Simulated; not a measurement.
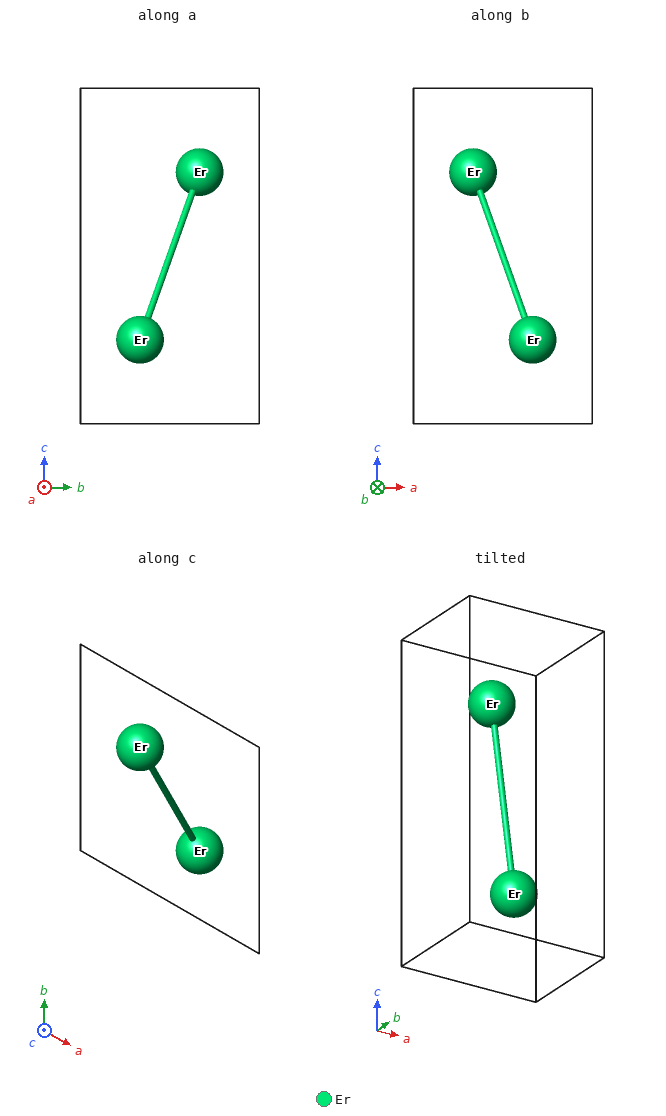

This ball-and-stick model is shown along the a axis, along the b axis, along the c axis and slightly off an axis. Lines trace the edges of the conventional unit cell.

Lattice parameters: a = 3.3968 Å, b = 3.3968 Å, c = 5.5197 Å, α = 90.000°, β = 90.000°, γ = 120.000°.

Convert the drawing into a CIF in P1 with every atom of the cell.

Answer.
```cif
data_structure
_symmetry_space_group_name_H-M 'P 1'
_symmetry_Int_Tables_number 1
_cell_length_a 3.3968
_cell_length_b 3.3968
_cell_length_c 5.5197
_cell_angle_alpha 90.000
_cell_angle_beta 90.000
_cell_angle_gamma 120.000
_cell_volume 55.15
loop_
_atom_site_label
_atom_site_type_symbol
_atom_site_fract_x
_atom_site_fract_y
_atom_site_fract_z
_atom_site_occupancy
Er1 Er 0.3333 0.6667 0.7500 1
Er2 Er 0.6667 0.3333 0.2500 1
```

Source of the structure: the standard structure of this element. Earlier steps of the study may have refined or changed the cell and positions. A calculation with the program used it as input.

The LDA single point behind this (4 atoms in its input) took 2.6 min of wall time on 4 threads (processor not recorded). The program was a development build.
